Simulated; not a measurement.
# Energy of YbAg along an even scaling of the cell

System: YbAg (2 atoms in the cell).
Method: DFT BLYP, scalar-relativistic, plane waves, PAW, no spin polarisation.

The 7 runs differ only in the geometry, by an even scaling of the cell at fixed fractional positions.

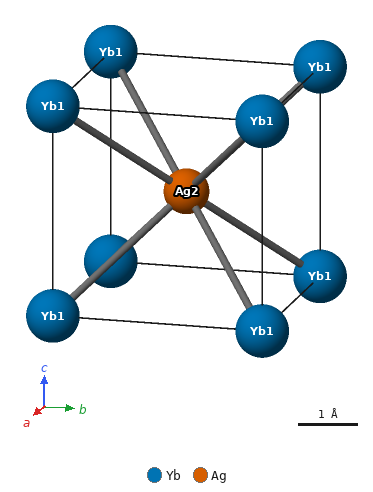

Figure 1. The structure of run 4 (ball-and-stick view of the cell of the calculation, seen slightly off an axis; atoms are numbered from 1 in the order of the input).

## Input of run 4
```yaml
crystal:
  lattice:
    - [3.7195974325, 0.0, 0.0]
    - [0.0, 3.7195974325, 0.0]
    - [0.0, 0.0, 3.7195974325]
  atoms:
    - { symbol: Yb, position: [0.0, 0.0, 0.0] }
    - { symbol: Ag, position: [0.5, 0.5, 0.5] }
basis:
  ecutwfc: 420
  ecutrho_ratio: 4
kpoints:
  mp_grid: { grid: [8, 8, 8] }
hamiltonian:
  xc: blyp
scf:
  occupations: { method: gaussian, width: 0.05 }
output:
  forces: true
  stress: true
  eigenvalues: true
```

Command:
```bash
dft run input.yaml --threads 4 --pin off --max-ram 6144MiB --backend cpu --events-out ev --progress --plain --runs-dir out
```

Lattice vectors (Å) and fractional positions of run 4:
```
   3.719597    0.000000    0.000000
   0.000000    3.719597    0.000000
   0.000000    0.000000    3.719597
Yb  0.000000  0.000000  0.000000
Ag  0.500000  0.500000  0.500000
```

Run 5 differs from it as follows:
```diff
-    - [3.7195974325, 0.0, 0.0]
-    - [0.0, 3.7195974325, 0.0]
-    - [0.0, 0.0, 3.7195974325]
+    - [3.74473061, 0.0, 0.0]
+    - [0.0, 3.74473061, 0.0]
+    - [0.0, 0.0, 3.74473061]
```

## Results, with one run withheld

```tsv
run	volume per atom (Å³)	free energy per atom, from the lowest run given (meV)	pressure (GPa)
1	24.892	8.47	2.38
2	25.206	4.40	1.77
3	25.287	3.55	1.62
4	25.731	0.17	0.84
5	26.256	?	?
6	26.781	0.00	−0.72
7	27.306	3.45	−1.36
```

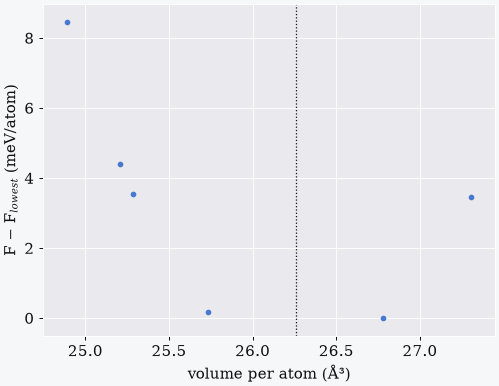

Figure 2. Free energy per atom of the runs given; the dotted line marks run 5.

Estimate the energy of run 5 from the others.

A cubic polynomial in V^(−2/3) (the Birch–Murnaghan form), fitted to the 6 runs given, misses them by under 0.01 meV per atom. With x = V^(−2/3) − 0.11440 Å⁻², it reads F = −0.35642 + 1373.3 x + 5.686e+05 x² + 2.7112e+06 x³ (meV per atom). At run 5 it gives −1.19 meV per atom, and the run itself gives −1.20. The slope of the fit gives a pressure −dF/dV of 0.01 GPa there, and the run prints 0.01 GPa. The fit has its minimum at 26.262 Å³ per atom, where V d²F/dV² gives 38.8 GPa: the bulk modulus at this level, since symmetry fixes the shape and the positions.

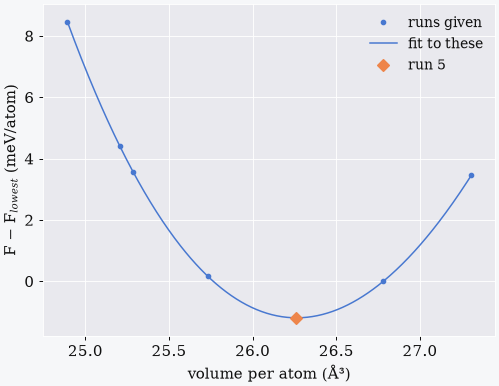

Figure 3. The fit and the withheld run.

## Output, shortened to warnings, some set-up lines, iterations and results (run 5)
```
Basis set: ecut = 420 eV, 1021 PW (Γ), exchange–correlation on 54×54×54 points (8 copies of the dense FFT grid, shifted against one another)
Symmetry: 48 space group operations
k-points: 35 of 512
Initial density: superposition of atomic densities (neutral atoms: chi_scale 0, normalization atom), corrected by the library's trained network
[...]
SCF iter   1: F=—  HF=-21424.908131 eV  |F-HF|=—  |Δ(HF+E_count)|=         —  Δρ=1.35e-2  dr2=8.14e-2  ethr=1.77e-3  ⟨swp⟩=5.2  Hψ=4123  notcnv=0
SCF iter   2: F=—  HF=-21424.901715 eV  |F-HF|=—  |Δ(HF+E_count)|=   6.42e-3  Δρ=5.65e-3  dr2=1.57e-2  ethr=1.89e-4  ⟨swp⟩=2.0  Hψ=1491  notcnv=0  defer=7
SCF iter   3: F=—  HF=-21424.900572 eV  |F-HF|=—  |Δ(HF+E_count)|=   1.14e-3  Δρ=2.73e-3  dr2=4.59e-3  ethr=3.65e-5  ⟨swp⟩=1.9  Hψ=1077  notcnv=0  defer=8
SCF iter   4: F=—  HF=-21424.900517 eV  |F-HF|=—  |Δ(HF+E_count)|=   5.60e-5  Δρ=6.74e-4  dr2=1.90e-4  ethr=1.07e-5  ⟨swp⟩=2.6  Hψ=1520  notcnv=0  defer=7
SCF iter   5: F=—  HF=-21424.900721 eV  |F-HF|=—  |Δ(HF+E_count)|=   2.04e-4  Δρ=4.77e-4  dr2=9.81e-5  ethr=4.42e-7  ⟨swp⟩=2.0  Hψ=1552  notcnv=0  defer=7
SCF iter   6: F=—  HF=-21424.900730 eV  |F-HF|=—  |Δ(HF+E_count)|=   9.13e-6  Δρ=1.24e-4  dr2=7.30e-6  ethr=2.28e-7  ⟨swp⟩=2.0  Hψ=1452  notcnv=0  defer=7
SCF iter   7: F=—  HF=-21424.900730 eV  |F-HF|=—  |Δ(HF+E_count)|=   2.40e-7  Δρ=4.57e-5  dr2=1.56e-6  ethr=1.70e-8  ⟨swp⟩=2.1  Hψ=1403  notcnv=0  defer=7
SCF iter   8: F=—  HF=-21424.900730 eV  |F-HF|=—  |Δ(HF+E_count)|=   1.40e-7  Δρ=1.60e-5  dr2=1.11e-7  ethr=3.62e-9  ⟨swp⟩=2.0  Hψ=1397  notcnv=0  defer=7
SCF iter   9: F=-21424.900731 eV  HF=-21424.900731 eV  |F-HF|=2.69e-9  |Δ(HF+E_count)|=   3.02e-8  Δρ=2.55e-6  dr2=3.75e-9  ethr=2.33e-10  ⟨swp⟩=7.5  Hψ=4284  notcnv=0
SCF 1 converged in 9 iterations: F = -21424.900731 eV  dr2 = 3.75e-9
SCF converged after 9 iterations
Free energy (F): -21424.900731 eV
Harris-Foulkes:  -21424.900731 eV  (|F-HF|=2.69e-9)
Internal energy: -21424.896149 eV  (E = F + TS)
E sigma→0 (E₀):  -21424.898440 eV
Entropy (-TS):   -0.004581 eV (-2.291 meV/atom)
Fermi energy:    13.263813 eV
--- Per-component energies (eV) ---
  E_band       = -252.087228
  E_kinetic    = 881.584888
  E_local      = -8499.995426  (includes V_loc(G=0)·N_el)
  E_nonlocal   = 623.259217
  E_hartree    = 3731.042191
  E_xc         = -343.729353
  E_vxc        = -431.745510  (∫ρ·V_xc dr)
  E_paw        = -11299.526131  (= ΣΔE_a)
  E_vpaw       = -287.276251  (= ΣTr[D̂ρ^β])
  E_aug_tail   = 0.000291  (compensation charges beyond the density's cutoff)
  E_ewald      = -6517.631764
  E_core_change = 0.099938  (= ΣΔE_core)
  E_smearing   = -0.004581  (= −TS)
  E_closure    = 0.000000  (closes the sum)
  Σ components = -21424.900731   (vs F -21424.900731, Δ=0.00e0)
--- Forces (eV/Å), atoms counted from 1 ---
  atom   1  Yb     0.00000000     0.00000000     0.00000000
  atom   2  Ag     0.00000000    -0.00000000    -0.00000000
  max |Σ_I F_I| component: 5.05e-29 eV/Å
--- Stress (GPa, compression-positive) ---
        0.007084      -0.000000       0.000000
        0.000000       0.007084       0.000000
       -0.000000       0.000000       0.007084
  P = ⅓ Tr σ = 0.0071 GPa (0.071 kbar)
```

Time and hardware: 7 timed runs behind this (BLYP single point; inputs of 2 atoms) took 1.1 to 1.3 s of wall time each (median 1.2 s), on 4 threads of Arm Neoverse V1. The hosts were shared, so the times are rough. The program was a development build.
